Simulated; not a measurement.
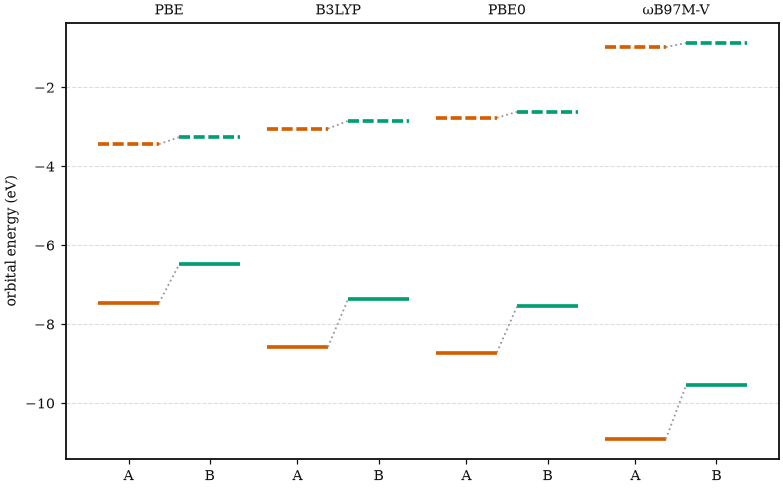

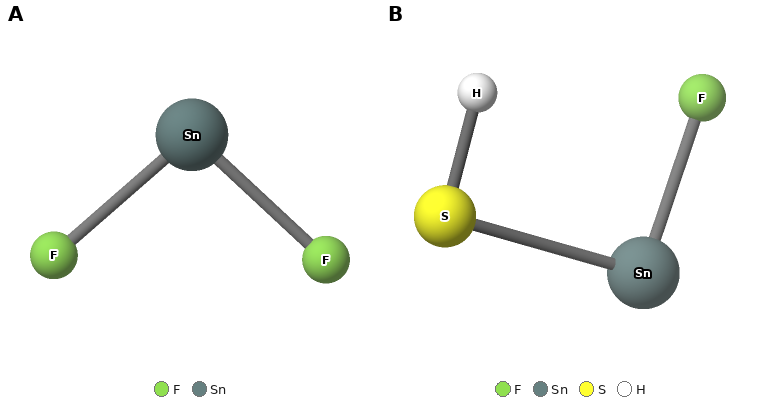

One change: A, SnF₂ (SMILES [F][Sn][F]), becomes B, SnHSF (SMILES [F][Sn][SH]). F on Sn is replaced by SH. HOMO (solid) and LUMO (dashed) computed in def2-TZVPP at PBE0-D4/def2-TZVP geometries, both minima by their frequencies, gas phase.

Q: What does the change do to HOMO and LUMO?

A: PBE: the HOMO rises by 0.98 eV, the LUMO rises by 0.18 eV, and the separation goes from 4.02 to 3.22 eV. B3LYP: the HOMO rises by 1.22 eV, the LUMO rises by 0.20 eV, and the separation goes from 5.53 to 4.51 eV. PBE0: the HOMO rises by 1.17 eV, the LUMO rises by 0.15 eV, and the separation goes from 5.95 to 4.93 eV. ωB97M-V: the HOMO rises by 1.36 eV, the LUMO rises by 0.11 eV, and the separation goes from 9.93 to 8.68 eV.

Q: Do the functionals agree on the effect?

A: They agree on the direction for both levels; the HOMO shift lies between 0.98 and 1.36 eV and the LUMO shift between 0.11 and 0.20 eV, while the separations themselves differ by up to 5.9 eV between functionals.

Caveats: core potentials past krypton; spin-orbit coupling is left out, and with Sn it can shift these values.
